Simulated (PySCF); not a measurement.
C5H9NO3Si

Input file:

```
{"job": {"kind": "nmr", "xc": "PBE0", "basis": "pcSseg-1"}, "charge": 0, "multiplicity": 1}
C     -3.259177    -0.236480     0.425382
O     -2.155816    -1.110292     0.492856
C     -1.202077    -0.901021    -0.520222
C     -0.391511     0.339478    -0.306135
N     -0.874298     1.550388    -0.400824
O      0.112155     2.420094    -0.100304
C      1.232010     1.739971     0.185992
C      0.984481     0.399909     0.076622
O      1.783397    -0.651565     0.251683
Si     3.345341    -0.755714     0.719660
H     -3.899743    -0.491503     1.267064
H     -2.946094     0.809766     0.494973
H     -3.809211    -0.376669    -0.513214
H     -1.692115    -0.854103    -1.504873
H     -0.531270    -1.763293    -0.484043
H      2.104980     2.300970     0.448043
H      4.196990    -0.025598    -0.221186
H      3.481899    -2.199490     0.654740
H      3.510255    -0.185599     2.056651
```

Command:

```sh
OMP_NUM_THREADS=1 python probes_run.py task.json out
```

Geometry: GFN2-xTB.

These are results of PySCF 2.14.0, PBE0/pcSseg-1, SCF density, gas phase, non-relativistic, not measurements.

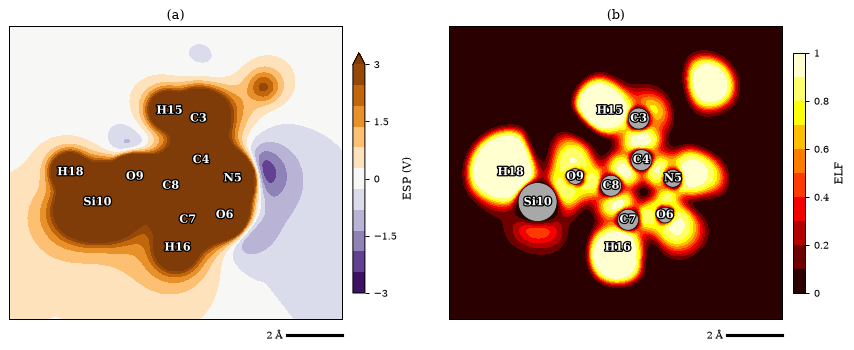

Figure 1. (a) electrostatic potential; (b) ELF on the plane of atoms O6, C7 and C8. Grey discs cover the atomic cores in the ELF map.

> Describe what can be read from this map.

The plane passes through C, N, O, Si and H nuclei.
C–N (1.31 Å): the ELF peaks at about 0.90 between the atoms; a covalent bond.
C–O (1.33 Å): the ELF peaks at about 0.85 between the atoms: a shared but strongly polarised pair.
N–O (1.35 Å): the ELF peaks at about 0.85 between the atoms: a shared electron pair.
C–C (1.37 Å): the ELF peaks at about 0.95 between the atoms; a covalent bond.
Si–O (1.63 Å): the ELF peaks at about 0.90 between the atoms; a shared but strongly polarised pair.
The ELF also peaks beside O6, N5 and O9, away from the bonds: lone-pair regions.
In this plane, outside the dense part of the molecule, the potential is most negative (−2.2 V) near N5.

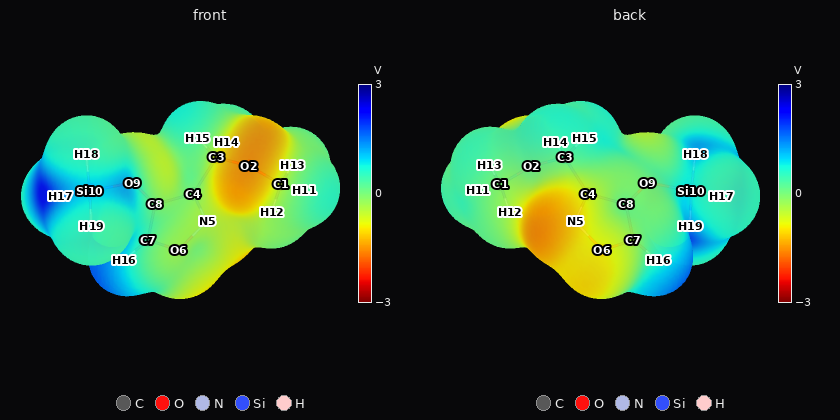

Figure 2. The molecular electrostatic potential painted on the density surface at 0.002 e/bohr³, seen from the front and from behind; the colour scale runs from red (negative) to blue (positive).

> Where is the surface potential most negative and most positive?

The most negative region (about −1.6 V) lies over O2 and N5, the most positive (about +2.1 V) over Si10.

> How polar is the molecule by this calculation?

Its dipole moment is 2.92 D.

The PBE0/pcSseg-1 NMR shielding run behind this (19 atoms in its input) took 1.7 min of wall time on one thread of Arm Neoverse N1, with a peak memory of 1.1 GiB. The host was shared with other jobs, which can slow a run.
